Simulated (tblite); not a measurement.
## Run report: C8H9NO, geometry relaxation

The run: geometry relaxation of C8H9NO, SMILES C=CCc1cc[n+]([O-])cc1. Method and program: GFN2-xTB geometry optimisation, gas phase (tblite 0.8.0).

It belongs to a series of runs on one base structure; here: H on C replaced by allyl.

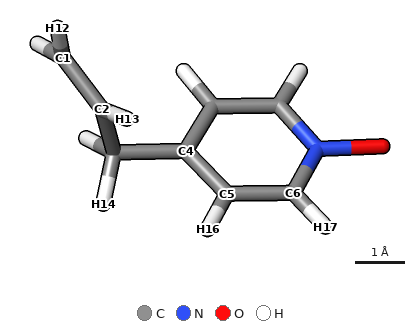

Fig. 1: The input geometry (stick view, seen at a tilt; atoms are numbered from 1 in the order of the input).

### Key numbers

| quantity | value |
| --- | --- |
| outcome | converged |
| total energy | −778.7702 eV |
| hardware | 1 CPU thread, shared host |
| peak memory | 0.18 GiB |

### The input
```
{"job": {"kind": "relax", "xc": "GFN2-xTB", "basis": "xTB"}, "charge": 0, "multiplicity": 1}
C      3.173800    -0.211500     0.434200
C      2.163700     0.373900    -0.236000
C      1.232700    -0.382900    -1.100100
C     -0.152100    -0.163200    -0.542200
C     -0.926700     0.911300    -0.956500
C     -2.209000     1.124400    -0.450800
N     -2.697500     0.271800     0.476900
O     -3.942500     0.462200     1.004000
C     -1.967300    -0.798600     0.922600
C     -0.695000    -1.019200     0.416700
H      3.376000    -1.272900     0.394100
H      3.810600     0.421700     1.062400
H      2.029600     1.460400    -0.109800
H      1.191600     0.030000    -2.134200
H      1.485900    -1.441700    -1.150100
H     -0.532900     1.610000    -1.703100
H     -2.809000     1.976400    -0.781500
H     -2.392700    -1.466900     1.662400
H     -0.148900    -1.875900     0.798800
```

The first line tells a small driver script what to run in tblite; the rest is the geometry in Å.

Launch command:
```bash
OMP_NUM_THREADS=1 python <driver script> task.json out
```

### The program's output
```
step      E/eV     max force
  0    -778.33434    4.168
  1    -778.63942    1.508
  2    -778.69635    0.709
  3    -778.72495    0.459
  4    -778.74316    0.250
  5    -778.75013    0.216
  6    -778.75603    0.162
  7    -778.76059    0.177
  8    -778.76404    0.115
  9    -778.76565    0.088
 10    -778.76635    0.079
 11    -778.76689    0.076
 12    -778.76743    0.059
 13    -778.76782    0.046
 14    -778.76810    0.047
 15    -778.76838    0.050
 16    -778.76876    0.054
 17    -778.76914    0.047
 18    -778.76941    0.041
 19    -778.76958    0.036
 20    -778.76971    0.028
 21    -778.76983    0.025
 22    -778.76991    0.020
 23    -778.76997    0.017
 24    -778.77000    0.016
 25    -778.77004    0.014
 26    -778.77007    0.013
 27    -778.77010    0.011
 28    -778.77013    0.014
 29    -778.77014    0.010
 30    -778.77016    0.008
```

### Trajectory as extended XYZ (Å, eV, eV/Å), 12 of the 31 frames kept, from step=0 to step=30
```
19
Properties=species:S:1:pos:R:3:forces:R:3 step=0 energy=-778.33434
C     3.1738   -0.2115    0.4342   -0.7560   1.1350  -0.2620
C     2.1637    0.3739   -0.2360    1.7850  -0.1740   1.0170
C     1.2327   -0.3829   -1.1001   -0.9640   0.4640  -0.7900
C    -0.1521   -0.1632   -0.5422   -0.0710  -0.4420   0.0610
C    -0.9267    0.9113   -0.9565   -0.5370   0.4840  -0.1170
C    -2.2090    1.1244   -0.4508    0.7620  -0.2830  -0.0330
N    -2.6975    0.2718    0.4769   -3.5610   0.0950   1.8870
O    -3.9425    0.4622    1.0040    3.7740  -0.4920  -1.7000
C    -1.9673   -0.7986    0.9226    0.4340   0.6250  -0.7320
C    -0.6950   -1.0192    0.4167   -0.5770   0.0040   0.3350
H     3.3760   -1.2729    0.3941   -0.0100   0.2510  -0.0190
H     3.8106    0.4217    1.0624   -0.2230  -0.5800  -0.2800
H     2.0296    1.4604   -0.1098   -0.1300  -0.6800  -0.2740
H     1.1916    0.0300   -2.1342    0.3890  -0.2270   0.4780
H     1.4859   -1.4417   -1.1501    0.0170   0.0830   0.1060
H    -0.5329    1.6100   -1.7031   -0.2280  -0.3130   0.3390
H    -2.8090    1.9764   -0.7815    0.0760  -0.5580   0.3580
H    -2.3927   -1.4669    1.6624   -0.1870   0.3980  -0.1900
H    -0.1489   -1.8759    0.7988    0.0060   0.2090  -0.1850
19
Properties=species:S:1:pos:R:3:forces:R:3 step=3 energy=-778.72495
C     3.1711   -0.1982    0.4384   -0.1200   0.1210  -0.0550
C     2.1870    0.3727   -0.2315    0.0620  -0.1090  -0.0490
C     1.2144   -0.3713   -1.1065   -0.0410   0.0410   0.0560
C    -0.1628   -0.1713   -0.5431    0.0090  -0.0460  -0.0780
C    -0.9386    0.9108   -0.9516   -0.1120   0.0240  -0.0030
C    -2.2025    1.1097   -0.4366    0.3010   0.0580  -0.1320
N    -2.7242    0.2703    0.4946   -0.3980   0.0660   0.1890
O    -3.8780    0.4559    0.9720    0.3300   0.0100  -0.2190
C    -1.9739   -0.7786    0.9103    0.4190  -0.1650  -0.0870
C    -0.7062   -1.0135    0.4185   -0.1940  -0.0200   0.0830
H     3.3740   -1.2556    0.3932    0.0120   0.0420  -0.0190
H     3.8089    0.4041    1.0583    0.1460  -0.0930   0.1040
H     2.0245    1.4392   -0.1203   -0.0810  -0.0940  -0.1510
H     1.2083    0.0267   -2.1254    0.2320   0.0280   0.0450
H     1.4837   -1.4318   -1.1463   -0.0730   0.1400   0.0680
H    -0.5424    1.6010   -1.6923   -0.1890  -0.1230   0.1710
H    -2.8049    1.9520   -0.7659   -0.0410  -0.3050   0.2590
H    -2.3974   -1.4462    1.6499   -0.1830   0.2670  -0.0860
H    -0.1507   -1.8668    0.7918   -0.0780   0.1580  -0.0970
19
Properties=species:S:1:pos:R:3:forces:R:3 step=5 energy=-778.75013
C     3.1692   -0.1937    0.4392    0.0790  -0.0200   0.0380
C     2.1895    0.3688   -0.2367   -0.0840   0.0740   0.0180
C     1.2106   -0.3676   -1.1032    0.0350  -0.0240  -0.0610
C    -0.1675   -0.1739   -0.5467    0.1200  -0.0160  -0.0520
C    -0.9415    0.9068   -0.9495    0.0510  -0.0310  -0.0390
C    -2.1952    1.1060   -0.4325    0.0810  -0.0230  -0.0070
N    -2.7199    0.2700    0.4945   -0.0440  -0.0010   0.0350
O    -3.8671    0.4579    0.9623   -0.1160   0.0410   0.0100
C    -1.9682   -0.7778    0.9070    0.0400  -0.0190   0.0060
C    -0.7103   -1.0118    0.4175    0.0870  -0.0210  -0.0830
H     3.3739   -1.2487    0.3920    0.0140  -0.0610  -0.0180
H     3.8163    0.3960    1.0630    0.0820  -0.0300   0.0540
H     2.0192    1.4309   -0.1303   -0.0630   0.0610  -0.1150
H     1.2238    0.0281   -2.1222    0.1390   0.0490   0.0180
H     1.4794   -1.4227   -1.1420   -0.0430  -0.0580   0.0530
H    -0.5534    1.5946   -1.6831   -0.0530   0.0630  -0.0480
H    -2.8067    1.9328   -0.7501   -0.1730   0.0140   0.1030
H    -2.4071   -1.4284    1.6427   -0.1910   0.0470   0.0890
H    -0.1546   -1.8579    0.7859    0.0390  -0.0470   0.0000
19
Properties=species:S:1:pos:R:3:forces:R:3 step=8 energy=-778.76404
C     3.1728   -0.1910    0.4411    0.0280  -0.0210   0.0130
C     2.1885    0.3710   -0.2333    0.0570   0.0100   0.0480
C     1.2166   -0.3688   -1.1065    0.0810  -0.0200   0.0370
C    -0.1602   -0.1765   -0.5547   -0.0810   0.0210   0.0070
C    -0.9385    0.9027   -0.9534   -0.0560   0.0580  -0.0110
C    -2.1891    1.1031   -0.4289   -0.1120   0.0130   0.0230
N    -2.7189    0.2690    0.4968    0.0290  -0.0040  -0.0230
O    -3.8709    0.4629    0.9569    0.0610  -0.0350  -0.0020
C    -1.9646   -0.7791    0.9077   -0.0910   0.0110   0.0370
C    -0.7062   -1.0141    0.4100   -0.0590  -0.0150   0.0390
H     3.3747   -1.2498    0.3890   -0.0250   0.0410  -0.0110
H     3.8293    0.3867    1.0709   -0.0120  -0.0260  -0.0260
H     2.0085    1.4343   -0.1500    0.0030   0.0270  -0.0250
H     1.2503    0.0350   -2.1204    0.0720   0.0000  -0.0290
H     1.4728   -1.4258   -1.1338    0.0360  -0.0840  -0.0090
H    -0.5654    1.5992   -1.6850    0.0150   0.0570  -0.0840
H    -2.8255    1.9210   -0.7278   -0.0120   0.0260   0.0160
H    -2.4327   -1.4111    1.6469    0.0250  -0.0050   0.0090
H    -0.1513   -1.8592    0.7821    0.0400  -0.0540  -0.0090
19
Properties=species:S:1:pos:R:3:forces:R:3 step=11 energy=-778.76689
C     3.1754   -0.1911    0.4424   -0.0070   0.0150  -0.0020
C     2.1912    0.3724   -0.2300   -0.0150  -0.0100  -0.0150
C     1.2211   -0.3708   -1.1043   -0.0490  -0.0060   0.0180
C    -0.1635   -0.1753   -0.5560   -0.0050   0.0100  -0.0090
C    -0.9418    0.9068   -0.9558    0.0090   0.0000  -0.0160
C    -2.1934    1.1042   -0.4290    0.0000   0.0150  -0.0230
N    -2.7183    0.2684    0.4963   -0.0160  -0.0060   0.0040
O    -3.8695    0.4611    0.9572   -0.0080  -0.0150   0.0220
C    -1.9675   -0.7799    0.9097    0.0210  -0.0100  -0.0120
C    -0.7089   -1.0157    0.4109    0.0130   0.0140  -0.0230
H     3.3730   -1.2489    0.3874   -0.0100  -0.0110  -0.0040
H     3.8322    0.3836    1.0713    0.0310   0.0060   0.0100
H     2.0075    1.4368   -0.1554    0.0290  -0.0130   0.0020
H     1.2617    0.0350   -2.1202    0.0420  -0.0420   0.0480
H     1.4746   -1.4318   -1.1327    0.0130   0.0300   0.0080
H    -0.5675    1.6037   -1.6911   -0.0270  -0.0140   0.0030
H    -2.8314    1.9225   -0.7226   -0.0140   0.0260   0.0060
H    -2.4362   -1.4094    1.6499    0.0180  -0.0130   0.0140
H    -0.1487   -1.8624    0.7799   -0.0240   0.0260  -0.0320
19
Properties=species:S:1:pos:R:3:forces:R:3 step=14 energy=-778.76810
C     3.1764   -0.1899    0.4431    0.0090  -0.0130   0.0030
C     2.1914    0.3720   -0.2292   -0.0080   0.0040   0.0290
C     1.2192   -0.3724   -1.1001    0.0270   0.0100  -0.0030
C    -0.1667   -0.1733   -0.5581    0.0210   0.0020  -0.0210
C    -0.9447    0.9090   -0.9585   -0.0130  -0.0170  -0.0020
C    -2.1966    1.1058   -0.4308   -0.0060  -0.0150   0.0180
N    -2.7188    0.2676    0.4958   -0.0140   0.0050   0.0060
O    -3.8690    0.4580    0.9601   -0.0160   0.0040   0.0110
C    -1.9676   -0.7809    0.9093   -0.0060   0.0120  -0.0110
C    -0.7102   -1.0144    0.4086    0.0050   0.0110  -0.0280
H     3.3704   -1.2486    0.3862   -0.0030  -0.0060   0.0120
H     3.8373    0.3822    1.0718    0.0040  -0.0020  -0.0210
H     2.0109    1.4365   -0.1582    0.0140   0.0080   0.0060
H     1.2735    0.0296   -2.1150   -0.0100  -0.0050  -0.0140
H     1.4771   -1.4319   -1.1304   -0.0180   0.0020   0.0430
H    -0.5720    1.6047   -1.6950   -0.0150  -0.0030  -0.0040
H    -2.8359    1.9262   -0.7187    0.0060  -0.0040   0.0030
H    -2.4346   -1.4096    1.6525    0.0250   0.0050  -0.0120
H    -0.1499   -1.8612    0.7742   -0.0010   0.0030  -0.0160
19
Properties=species:S:1:pos:R:3:forces:R:3 step=16 energy=-778.76876
C     3.1775   -0.1902    0.4436    0.0020  -0.0140   0.0050
C     2.1906    0.3718   -0.2261    0.0330   0.0110   0.0220
C     1.2200   -0.3723   -1.0981    0.0320   0.0130   0.0010
C    -0.1663   -0.1719   -0.5615   -0.0260   0.0030  -0.0010
C    -0.9471    0.9084   -0.9605   -0.0360   0.0160  -0.0010
C    -2.1988    1.1056   -0.4304   -0.0050  -0.0110   0.0100
N    -2.7209    0.2674    0.4965    0.0000   0.0090   0.0010
O    -3.8706    0.4567    0.9630    0.0080   0.0060   0.0000
C    -1.9673   -0.7804    0.9076   -0.0070   0.0040  -0.0030
C    -0.7104   -1.0125    0.4044   -0.0250  -0.0120   0.0100
H     3.3687   -1.2495    0.3869    0.0010  -0.0040   0.0170
H     3.8411    0.3814    1.0701   -0.0030  -0.0070  -0.0250
H     2.0144    1.4370   -0.1590    0.0020   0.0180   0.0140
H     1.2794    0.0257   -2.1129   -0.0110   0.0170  -0.0500
H     1.4768   -1.4311   -1.1246   -0.0110  -0.0320   0.0420
H    -0.5765    1.6047   -1.6971   -0.0120   0.0080  -0.0120
H    -2.8379    1.9277   -0.7162    0.0190  -0.0210   0.0010
H    -2.4312   -1.4094    1.6528    0.0280   0.0060  -0.0230
H    -0.1510   -1.8597    0.7692    0.0120  -0.0090  -0.0070
19
Properties=species:S:1:pos:R:3:forces:R:3 step=19 energy=-778.76958
C     3.1791   -0.1921    0.4449   -0.0050   0.0010   0.0000
C     2.1919    0.3730   -0.2216    0.0120   0.0050  -0.0340
C     1.2224   -0.3711   -1.0957   -0.0230   0.0020  -0.0050
C    -0.1679   -0.1695   -0.5660   -0.0090   0.0030   0.0050
C    -0.9524    0.9088   -0.9636    0.0090   0.0080  -0.0040
C    -2.2026    1.1049   -0.4296    0.0030   0.0050  -0.0110
N    -2.7238    0.2676    0.4978    0.0130  -0.0030   0.0010
O    -3.8723    0.4556    0.9674    0.0140   0.0110  -0.0020
C    -1.9675   -0.7794    0.9048    0.0050  -0.0100   0.0040
C    -0.7120   -1.0111    0.3991    0.0030  -0.0100   0.0030
H     3.3665   -1.2519    0.3898    0.0040  -0.0080   0.0150
H     3.8463    0.3802    1.0658    0.0140  -0.0050   0.0030
H     2.0199    1.4393   -0.1574    0.0010   0.0030   0.0180
H     1.2854    0.0215   -2.1141   -0.0010   0.0000   0.0010
H     1.4752   -1.4323   -1.1123   -0.0080   0.0100   0.0180
H    -0.5840    1.6054   -1.7011   -0.0160   0.0120  -0.0080
H    -2.8388    1.9287   -0.7137   -0.0100  -0.0030  -0.0070
H    -2.4237   -1.4099    1.6517   -0.0120  -0.0150   0.0040
H    -0.1515   -1.8586    0.7617    0.0060  -0.0070   0.0000
19
Properties=species:S:1:pos:R:3:forces:R:3 step=22 energy=-778.76991
C     3.1792   -0.1927    0.4452    0.0050   0.0010  -0.0070
C     2.1942    0.3741   -0.2237   -0.0100  -0.0030   0.0070
C     1.2213   -0.3701   -1.0954    0.0070   0.0050   0.0060
C    -0.1695   -0.1683   -0.5669    0.0170   0.0060   0.0020
C    -0.9537    0.9101   -0.9651    0.0060  -0.0020  -0.0010
C    -2.2034    1.1049   -0.4303    0.0000  -0.0020   0.0000
N    -2.7229    0.2675    0.4981    0.0050  -0.0010  -0.0010
O    -3.8708    0.4568    0.9686    0.0060   0.0060   0.0060
C    -1.9673   -0.7804    0.9044    0.0010  -0.0060   0.0020
C    -0.7124   -1.0118    0.3976    0.0110   0.0080  -0.0070
H     3.3661   -1.2532    0.3931   -0.0060   0.0070   0.0050
H     3.8495    0.3788    1.0642   -0.0030  -0.0060  -0.0030
H     2.0220    1.4405   -0.1548    0.0080  -0.0090  -0.0030
H     1.2870    0.0200   -2.1149   -0.0100  -0.0130   0.0110
H     1.4733   -1.4317   -1.1056   -0.0060   0.0130  -0.0040
H    -0.5886    1.6074   -1.7037   -0.0020   0.0030  -0.0030
H    -2.8403    1.9282   -0.7138   -0.0140  -0.0010  -0.0060
H    -2.4226   -1.4117    1.6513   -0.0140  -0.0070   0.0000
H    -0.1507   -1.8593    0.7591    0.0010   0.0000  -0.0040
19
Properties=species:S:1:pos:R:3:forces:R:3 step=25 energy=-778.77004
C     3.1798   -0.1928    0.4447    0.0030  -0.0020   0.0020
C     2.1945    0.3742   -0.2232    0.0050   0.0010   0.0090
C     1.2215   -0.3692   -1.0943    0.0000  -0.0010   0.0040
C    -0.1689   -0.1667   -0.5671   -0.0070   0.0070   0.0080
C    -0.9540    0.9107   -0.9660   -0.0050   0.0060   0.0020
C    -2.2039    1.1048   -0.4308   -0.0010  -0.0020  -0.0010
N    -2.7222    0.2673    0.4984    0.0010   0.0020   0.0030
O    -3.8695    0.4578    0.9700    0.0050   0.0000   0.0070
C    -1.9670   -0.7813    0.9042   -0.0010   0.0020  -0.0040
C    -0.7118   -1.0113    0.3965   -0.0050   0.0000   0.0090
H     3.3652   -1.2534    0.3948   -0.0030  -0.0060  -0.0030
H     3.8509    0.3777    1.0633    0.0010   0.0040   0.0020
H     2.0239    1.4404   -0.1543    0.0040   0.0080  -0.0050
H     1.2872    0.0180   -2.1142   -0.0040   0.0020  -0.0060
H     1.4719   -1.4305   -1.1029    0.0030  -0.0100  -0.0040
H    -0.5911    1.6085   -1.7053    0.0040  -0.0020  -0.0010
H    -2.8426    1.9274   -0.7141   -0.0010  -0.0130  -0.0020
H    -2.4235   -1.4129    1.6509   -0.0010   0.0020  -0.0140
H    -0.1503   -1.8593    0.7571    0.0030   0.0030  -0.0050
19
Properties=species:S:1:pos:R:3:forces:R:3 step=27 energy=-778.77010
C     3.1805   -0.1931    0.4446   -0.0030  -0.0010   0.0080
C     2.1948    0.3744   -0.2223    0.0050   0.0020  -0.0100
C     1.2217   -0.3688   -1.0934   -0.0090  -0.0050  -0.0030
C    -0.1687   -0.1653   -0.5662   -0.0040   0.0000   0.0020
C    -0.9543    0.9114   -0.9663    0.0010   0.0000   0.0040
C    -2.2043    1.1045   -0.4311    0.0000  -0.0010  -0.0020
N    -2.7216    0.2674    0.4987   -0.0030   0.0030   0.0040
O    -3.8682    0.4585    0.9715   -0.0020   0.0000   0.0070
C    -1.9669   -0.7817    0.9038   -0.0020   0.0040  -0.0020
C    -0.7116   -1.0108    0.3966   -0.0010   0.0000   0.0040
H     3.3644   -1.2538    0.3956    0.0000  -0.0090  -0.0040
H     3.8515    0.3774    1.0629    0.0080   0.0050   0.0060
H     2.0253    1.4408   -0.1545    0.0030   0.0070  -0.0030
H     1.2862    0.0169   -2.1142    0.0030   0.0070   0.0030
H     1.4713   -1.4305   -1.1022    0.0020  -0.0050   0.0010
H    -0.5917    1.6089   -1.7061    0.0030  -0.0030   0.0010
H    -2.8441    1.9259   -0.7149   -0.0030  -0.0060  -0.0040
H    -2.4243   -1.4137    1.6494    0.0010  -0.0010  -0.0090
H    -0.1497   -1.8592    0.7558    0.0020   0.0030  -0.0020
19
Properties=species:S:1:pos:R:3:forces:R:3 step=30 energy=-778.77016
C     3.1807   -0.1934    0.4452   -0.0030   0.0000   0.0010
C     2.1957    0.3747   -0.2225    0.0020  -0.0010  -0.0050
C     1.2213   -0.3687   -1.0929    0.0070   0.0030   0.0000
C    -0.1687   -0.1643   -0.5653    0.0050  -0.0030  -0.0030
C    -0.9544    0.9120   -0.9661    0.0000  -0.0030   0.0020
C    -2.2047    1.1042   -0.4314   -0.0030   0.0010   0.0020
N    -2.7214    0.2678    0.4993   -0.0020   0.0010   0.0010
O    -3.8675    0.4592    0.9734   -0.0030   0.0020   0.0030
C    -1.9670   -0.7816    0.9034    0.0000   0.0000   0.0020
C    -0.7115   -1.0103    0.3970    0.0000   0.0010  -0.0040
H     3.3637   -1.2547    0.3959   -0.0010   0.0060   0.0010
H     3.8526    0.3774    1.0630   -0.0020  -0.0060  -0.0020
H     2.0268    1.4416   -0.1551    0.0040  -0.0050  -0.0050
H     1.2857    0.0169   -2.1138    0.0020   0.0050   0.0040
H     1.4709   -1.4307   -1.1016   -0.0020   0.0040   0.0020
H    -0.5919    1.6088   -1.7066    0.0010  -0.0030   0.0030
H    -2.8458    1.9240   -0.7161   -0.0040   0.0030  -0.0060
H    -2.4252   -1.4146    1.6473   -0.0010  -0.0060   0.0010
H    -0.1491   -1.8589    0.7547   -0.0010   0.0000   0.0030
```

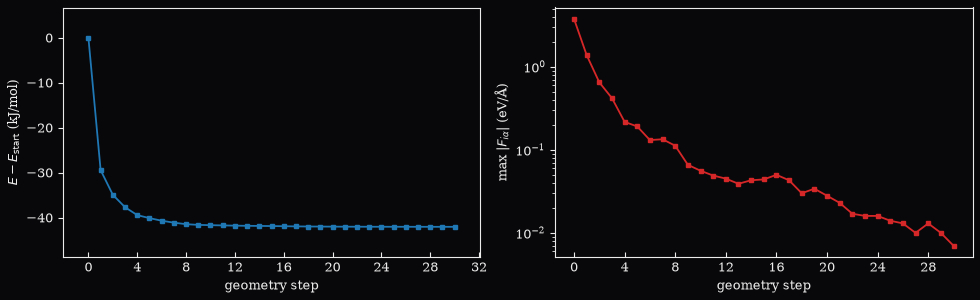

Fig. 2: Progress of the relaxation, step by step (steps are counted from 0).

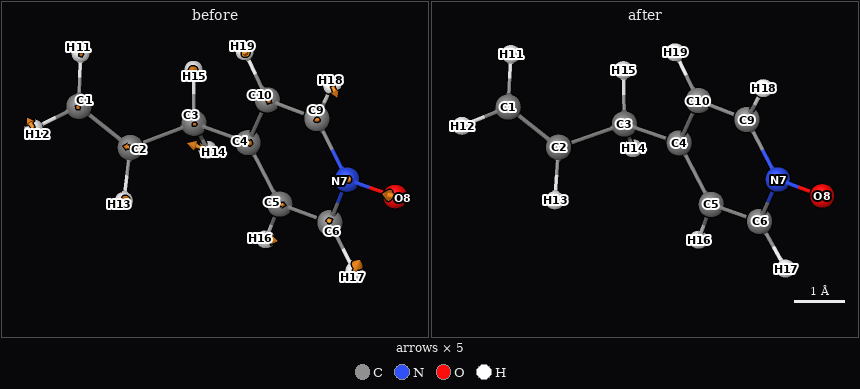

Fig. 3: Before (left) and after (right) the relaxation, at one scale (ball-and-stick view, seen at a tilt). The orange arrows give the displacements, magnified 5 times. Over 30 geometry steps the energy falls by 42.1 kJ/mol. The largest force component goes from 3.8 to 0.007 eV/Å. The largest move after the best rigid fit is that of H14, 0.097 Å. By element the largest moves are H 0.097 Å, O 0.081 Å, C 0.035 Å, N 0.033 Å. Distances before and after: N7–O8 1.365 → 1.255 Å, C1–C2 1.346 → 1.319 Å, C2–C3 1.479 → 1.503 Å, C5–C6 1.395 → 1.373 Å. Among the angles that change: N7–C6–H17 120.1° → 115.1°, C4–C3–H14 104.8° → 109.6°, C3–C2–H13 119.7° → 115.0°. (Atoms are counted from 1 in the order of the input.)

The GFN2-xTB geometry optimisation behind this (19 atoms in its input) needed 0.17 s of wall time on one thread of Intel Xeon 6975P-C. The machine was shared with other jobs.
